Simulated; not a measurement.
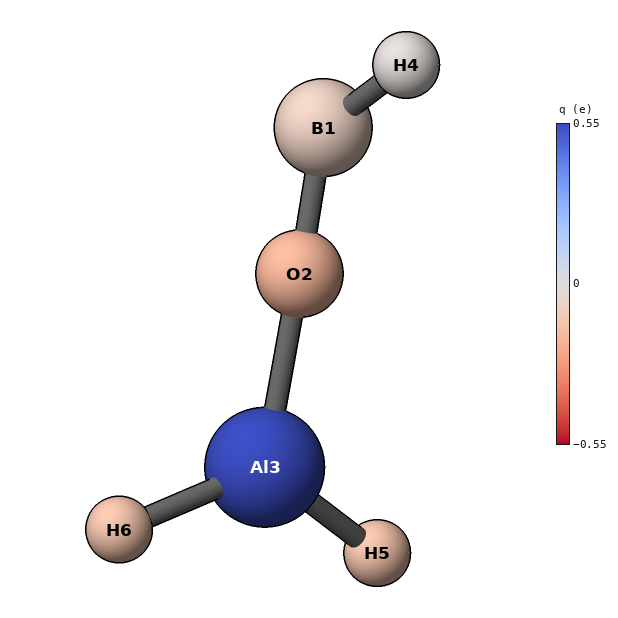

Atoms are coloured by their Mulliken charges. Charge 0, doublet. The geometry was computed by an optimisation with PBE-D4/def2-SVP. No frequency run is at hand to confirm it as a minimum. Method: UKS PBE-D4/def2-SVP.

Give the Mulliken charges atom by atom.

| atom | value (e) |
| --- | --- |
| B1 | −0.07 |
| O2 | −0.18 |
| Al3 | 0.55 |
| H4 | −0.02 |
| H5 | −0.14 |
| H6 | −0.14 |

Mulliken values depend strongly on the basis set and can even reverse the polarity of a bond.

Timing: the run behind this (6 atoms in its input) took 26 s of wall time on 2 threads of Arm Neoverse V1. The host was shared, and the program was a development build.
